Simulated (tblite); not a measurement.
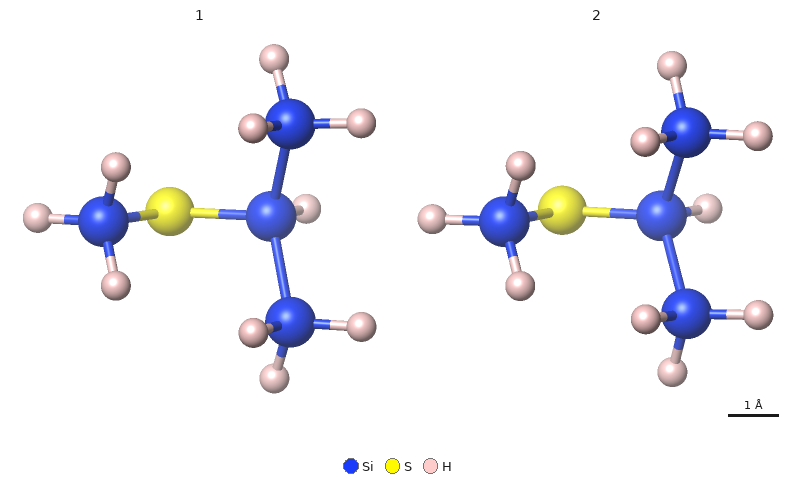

Two geometries of Si₄H₁₀S, drawn at one scale. One is the start of a relaxation, the other its converged end. The picture is a ball-and-stick view, seen face on.

The calculation used GFN2-xTB geometry optimisation, gas phase in tblite 0.8.0. 

Q: Which geometry has the lower energy?

A: Structure 1 is the relaxed one. The largest moves after the best rigid fit, 0.29 Å, are those of H atoms. Largest moves by element: H 0.29 Å, Si 0.20 Å, S 0.20 Å. Near-neighbour distances that change, for instance: H–Si 1.487 → 1.451 Å, H–Si 1.502 → 1.468 Å, S–Si 2.166 → 2.196 Å, Si–Si 2.301 → 2.328 Å. Among the angles between lasting bonds that change: Si–Si–Si 105.1° → 118.4°, S–Si–H 104.8° → 96.2°, Si–S–Si 99.5° → 106.3°. After 56 geometry steps the energy has fallen by 22.0 kJ/mol. Cost: 0.41 s on 1 thread of Arm Neoverse V2 (shared host).
